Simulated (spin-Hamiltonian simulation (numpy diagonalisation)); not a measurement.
# Zeeman diagram of Cu²⁺

Levels of a spin Hamiltonian for Cu²⁺ in a compressed octahedron with the field along z. Spin S = 1/2; g = 2.2432, 2.2796 and 2.0007 along x, y and z; A(⁶³Cu) = 15.2, 47.6 and 398 MHz along x, y and z.

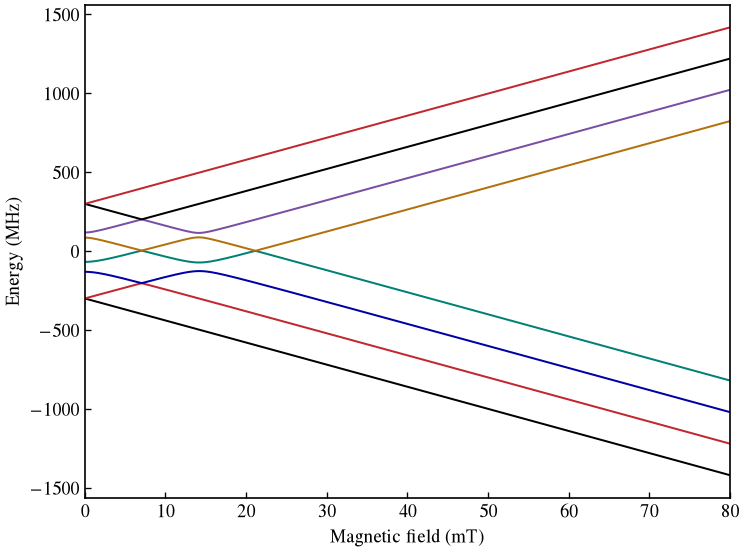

The diagram has 8 levels: 2S + 1 = 2 for the electron spin times 2I + 1 = 4 for the ⁶³Cu nucleus. At zero field they fall into six groups between 0 and 599 MHz above the lowest. The splitting comes from the hyperfine coupling alone. Towards strong fields the slopes approach ±g μ_B/2h = ±14.0 GHz/T. Within each bundle neighbouring levels end up about |A|/2 = 199 MHz apart, with A the hyperfine coupling along z.

Unless a measurement is named, the values are calculated.
